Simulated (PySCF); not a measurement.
# SiH4O2: excited-state calculation

SiH4O2, SMILES O[SiH2]O, computed with TDA CAM-B3LYP/def2-SVPD, vertical, gas phase, core orbitals frozen in the response (PySCF 2.14.0).

The run did not end well. The geometry comes from this level: GFN2-xTB.

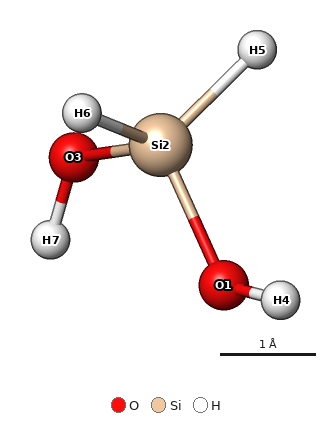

The structure as given in the input (ball-and-stick view, seen at a tilt; atoms are numbered from 1 in the order of the input).

## Input
```
{"job": {"kind": "uv", "xc": "CAM-B3LYP", "basis": "def2-SVPD", "nstates": 1, "ntriplets": 5, "tda": true, "scf": {"max_cycle": 5, "diis": false}}, "charge": 0, "multiplicity": 1}
O      1.060367    -0.734091    -0.159474
Si    -0.069364     0.426837     0.053682
O     -1.492316    -0.314320    -0.149567
H      1.985707    -0.522317    -0.102709
H      0.019218     1.451273    -0.977700
H      0.034231     0.963116     1.409177
H     -1.534510    -1.265594    -0.100487
```

The first line tells a small driver script what to run in PySCF; the rest is the geometry in Å.

Command:
```bash
OMP_NUM_THREADS=1 python <driver script> task.json out
```

## What the program printed
```
final grid: 55832 points
cycle   1  E = -442.0426395089  dE =  2.881e-01  |g| = 8.901e-01  |ddm| = 2.807e+00
cycle   2  E = -441.9420082052  dE =  1.006e-01  |g| = 1.169e+00  |ddm| = 1.697e+00
cycle   3  E = -441.8262130602  dE =  1.158e-01  |g| = 1.451e+00  |ddm| = 1.767e+00
cycle   4  E = -441.4575767675  dE =  3.686e-01  |g| = 1.961e+00  |ddm| = 2.247e+00
cycle   5  E = -441.1943737182  dE =  2.632e-01  |g| = 2.378e+00  |ddm| = 2.773e+00
SCF not converged, last energy = -441.1943737182
```

## What the run reported

- outcome: not converged
- total energy: −441.194374 hartree
- HOMO: −10.47 eV
- LUMO: −1.41 eV
- dipole moment: 4.00 D
- hardware: 1 CPU thread, shared host
- wall time: 2.3 s
- peak memory: 0.43 GiB

## What went wrong

Some settings of this run were drawn to be unusual or wrong. The run did not converge. At least one of its steps failed, so the values that rest on that step are not results.

Hardware: one thread of Intel Xeon Platinum 8259CL. The machine was shared with other jobs.
